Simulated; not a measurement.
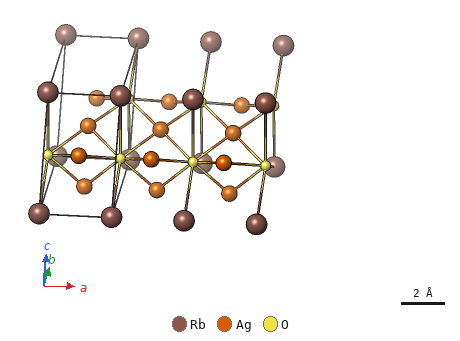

A crystal of RbAg3O2 (built on the ScCo3B2-191 type type), before the relaxation. A ball-and-stick model of the cell of the calculation, reduced to other axes, repeated 3 × 1 × 1 with one cell outlined, seen from a free direction. Lengths and directions refer to the drawn axes.

Case: shaken.

The calculation used an electronic-structure code, DFT, PBEsol, plane waves, PAW.

Input file:
```yaml
crystal:
  lattice:
    - [5.7064496583, 0.0075132583, 0.116920337]
    - [-2.8467181519, 5.0179186874, -0.0682525872]
    - [0.0699654583, -0.0067663268, 3.4587906245]
  atoms:
    - { symbol: Rb, position: [-0.0074655175, 1.53887e-05, 0.0017691808] }
    - { symbol: Ag, position: [0.5064654875, 0.0083650837, 0.4973785493] }
    - { symbol: Ag, position: [0.0037408329, 0.4965791534, 0.5124794944] }
    - { symbol: Ag, position: [0.5023956793, 0.5049687735, 0.5082499786] }
    - { symbol: O, position: [0.3295410172, 0.6628548861, 0.0117954232] }
    - { symbol: O, position: [0.6733029799, 0.3318424393, -0.0028808765] }
kpoints:
  mp_grid: { grid: [6, 6, 6] }
hamiltonian:
  xc: pbesol
scf:
  occupations: { method: fermi_dirac, width: 0.05 }
relax:
  f_tol: 0.01
  cell: {}
  max_steps: 120
```

Run as
```bash
dft run input.yaml --threads 2 --pin off --max-ram 2211MiB --backend cpu --events-out ev --progress --plain --runs-dir out
```

> Where does the relaxation end?

After 36 accepted moves (46 points after the start) the energy has fallen by 220 meV per atom. Largest force component: 0.24 eV/Å at the start, 0.0026 eV/Å at the end. Pressure: 0.29 GPa at the start and 0.01 GPa at the end. The line search rejected the trial steps at points 5, 36 of the run, counted from 0. The SCF was repeated 8 times at an unchanged geometry on a basis and grid sized afresh for the cell, which shifted the energy by 16.9 meV per atom at most. The largest moves relative to the cell, 1.55 Å, are those of O5 and O6. O5 goes roughly along [−3 −1 1]. Largest moves by element: O 1.55 Å, Ag 0.06 Å, Rb 0.05 Å. The drawn cell changes as follows: a 3.460 → 5.456 Å (+57.7 %), b 5.708 → 5.571 Å (−2.4 %), c 5.770 → 5.974 Å (+3.5 %), α 60.5° → 57.6°, β 88.7° → 90.0°, γ 87.7° → 81.3°; the volume changes by +52.2 %. Near-neighbour distances that change, for instance: Ag3–O5 2.406 → 4.919 Å, Ag3–O6 2.463 → 4.919 Å, Ag4–O5 2.347 → 4.415 Å, Ag2–O6 2.378 → 4.417 Å. Near contacts open, among them: Ag2–O5 (2.49 → 4.42 Å), Ag2–O6 (2.38 → 4.42 Å), Ag3–O5 (2.41 → 4.92 Å), Ag3–O6 (2.46 → 4.92 Å). Among the angles between lasting bonds that change: Rb1–O5–Ag3 132.7° → 173.7°, Rb1–O6–Ag3 133.7° → 173.8°, Rb1–O5–Ag2 66.7° → 90.5°. The space group (tolerance 0.01 Å) goes from P1 (No. 1) to C2/m (No. 12). The run took 24 min on 2 threads of Arm Neoverse V2 (shared host), peak memory 0.79 GiB.

Final geometry:

```xyz
6
Lattice="5.5376 -0.2462 0.5553 -2.9921 5.1705 -0.0143 0.2930 0.1817 5.4448" Properties=species:S:1:pos:R:3 pbc="T T T"
Rb    0.0059    0.0062    0.0288
Ag    2.9217   -0.0282    3.0267
Ag   -1.3429    2.6804    2.7417
Ag    1.4257    2.5572    3.0193
O     0.2191    3.5808    1.7224
O     2.6326    1.5338    4.3163
```

The end point in the same view:

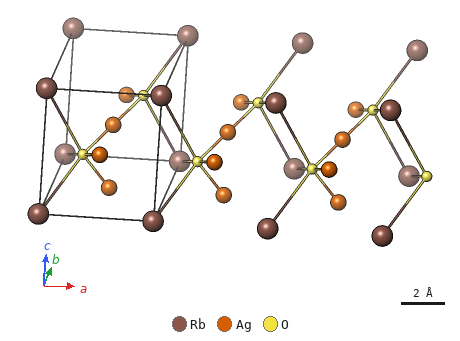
